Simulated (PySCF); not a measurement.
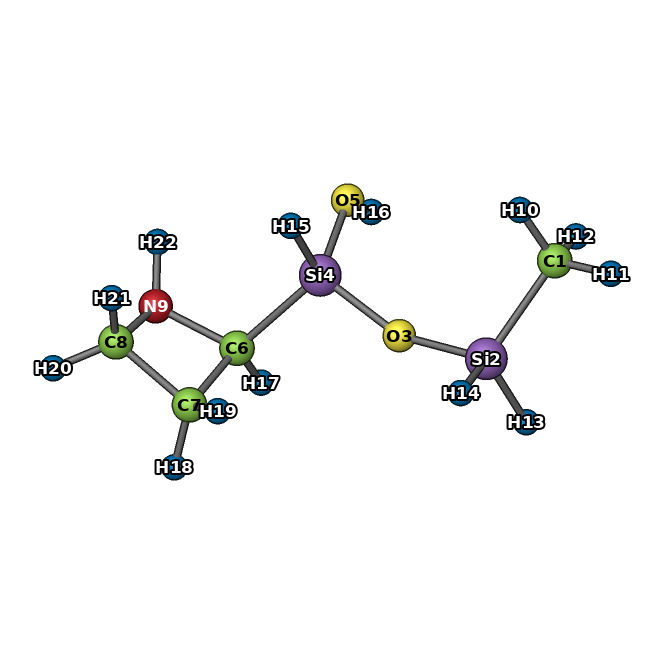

The questions are on ESP-fitted charges. Computed geometry: GFN2-xTB optimisation. No frequency run is at hand to confirm it as a minimum. Method: PBE0/pcSseg-1, gas phase (PySCF 2.14.0).

> Which atom carries the highest charge (most positive or least negative)?

Si2 (0.86 e).

> And the lowest?

N9 (−0.77 e).

Give the ESP-fitted charges atom by atom.

| atom | value (e) |
| --- | --- |
| C1 | −0.65 |
| Si2 | 0.86 |
| O3 | −0.62 |
| Si4 | 0.84 |
| O5 | −0.74 |
| C6 | 0.15 |
| C7 | −0.53 |
| C8 | 0.45 |
| N9 | −0.77 |
| H10 | 0.17 |
| H11 | 0.14 |
| H12 | 0.17 |
| H13 | −0.18 |
| H14 | −0.18 |
| H15 | −0.12 |
| H16 | 0.44 |
| H17 | 0.05 |
| H18 | 0.18 |
| H19 | 0.12 |
| H20 | −0.02 |
| H21 | −0.06 |
| H22 | 0.32 |

The geometry is semi-empirical. Around Si such bond lengths and angles can be off by a tenth of an ångström or more and by several degrees, and values that hang on the shape move with them.

Cost: the PBE0/pcSseg-1 NMR shielding run behind this (22 atoms in its input) took 94 s of wall time on one thread of Intel Xeon at 2.7 GHz, with a peak memory of 1.1 GiB. The host was shared with other jobs.
